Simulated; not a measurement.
# BCl₂F···H₄OSi: what the fields show

| atom | x (Å) | y (Å) | z (Å) |
| --- | --- | --- | --- |
| B | -1.1684 | 0.2245 | -1.8782 |
| F | -0.3225 | 1.2768 | -2.1171 |
| Cl | -0.5304 | -1.3971 | -2.0579 |
| Cl | -2.8480 | 0.5512 | -1.5387 |
| H | 0.6322 | 1.1384 | -0.1579 |
| O | 0.1039 | 0.7411 | 0.5558 |
| Si | 0.8745 | -0.3808 | 1.5606 |
| H | -0.1981 | -0.9548 | 2.4322 |
| H | 1.5399 | -1.4870 | 0.7794 |
| H | 1.9170 | 0.2878 | 2.4216 |

Not at a stationary point (largest force 1.3 eV/Å).

Method: RKS PBE-D4/def2-SVP.

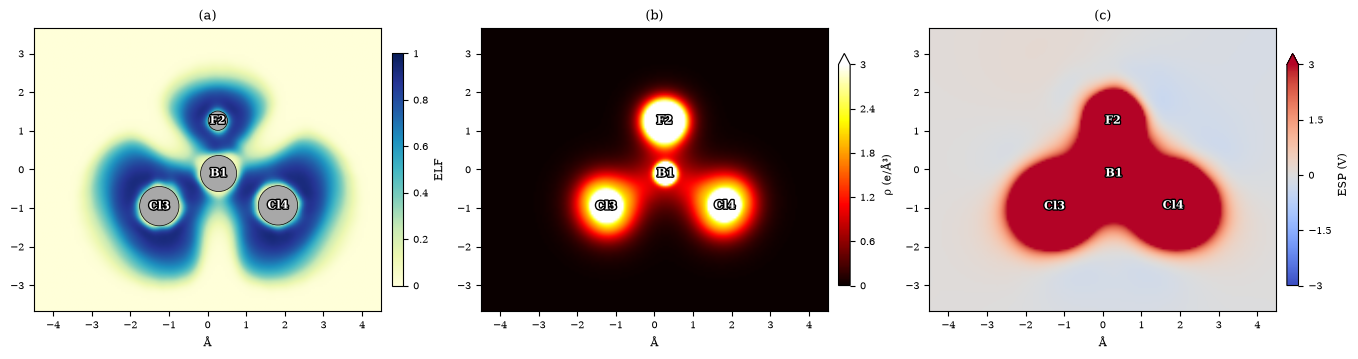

Figure 1. (a) electron localisation function; (b) electron density; (c) molecular electrostatic potential on the plane of atoms Cl3, B1 and Cl4. Grey discs cover the atomic cores in the ELF map.

### Interpret the plot.

- The plane passes through B, F and Cl nuclei.
- B–F (1.37 Å): the density is about 1.9 e/Å³ at the midpoint; the ELF peaks at about 0.85 between the atoms: a shared but strongly polarised pair.
- B–Cl (1.74 Å): ρ is about 1.4 e/Å³ halfway; the ELF peaks at about 0.90 between the atoms (a polar covalent bond).
- The ELF also peaks beside Cl3, Cl4 and F2, away from the bonds: lone-pair regions.
- Outside the dense part of the complex the potential is most negative (−0.4 V) near F2.

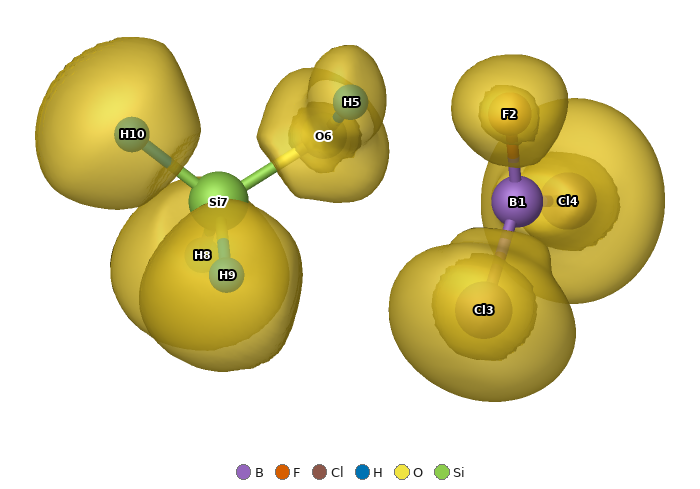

Figure 2. Isosurface of the ELF at 0.75 (yellow), seen across its widest extent. Only the valence region is drawn (cores and ρ < 0.01 e/Å³ removed).

### Identify the bonds, lone pairs and shells in this picture.

The surface consists of three regions around hydrogen nuclei, two regions on Cl in which the atom's valence shell and bonds are merged, one region on F in which the atom's valence shell and bonds are merged and one joined region spread over several atoms (H, O), in which their bonds and any lone pairs are merged. Profiles from the grid: B1···O6 (2.79 Å): the ELF dips to about 0.05 between them.

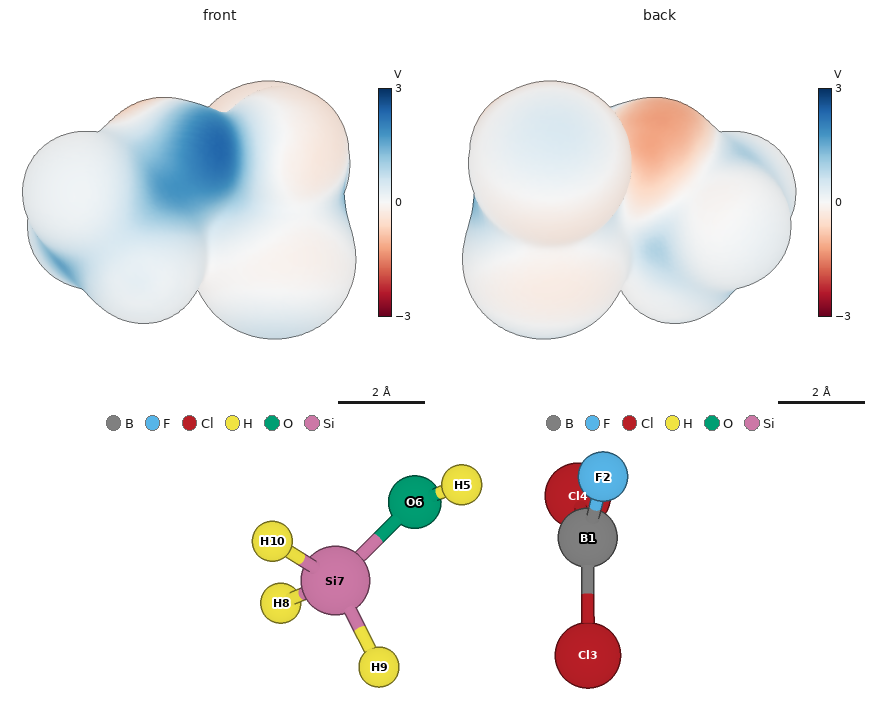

Figure 3. The electrostatic potential painted on the density surface at 0.002 e/bohr³, seen from the front and from behind; the colour scale runs from red (negative) to blue (positive). The bare structure is drawn below in the same view.

### Which sites attract a positive test charge, and which a negative one?

A positive charge is drawn to the negative regions and a negative charge to the positive ones. The most negative region (about −1.2 V) lies over O6, the most positive (about +2.2 V) over H5. Cl3 shows a σ-hole: about +0.5 V at the tip opposite its bond, against about 0.0 V on its flanks. Cl4 shows a σ-hole: about +0.4 V at the tip opposite its bond, against about −0.2 V on its flanks. O6 is a likely acceptor of a hydrogen bond.

Time and hardware: the PBE-D4/def2-SVP relaxation behind this (10 atoms in its input) took 46 s of wall time on 2 threads of Arm Neoverse N1, with a peak memory of 0.19 GiB. The command was `dft run input.yaml --threads 2 --pin off --max-ram 3072MiB --backend cpu --events-out ev --progress --plain --runs-dir out`. The host was shared, and the program was a development build.
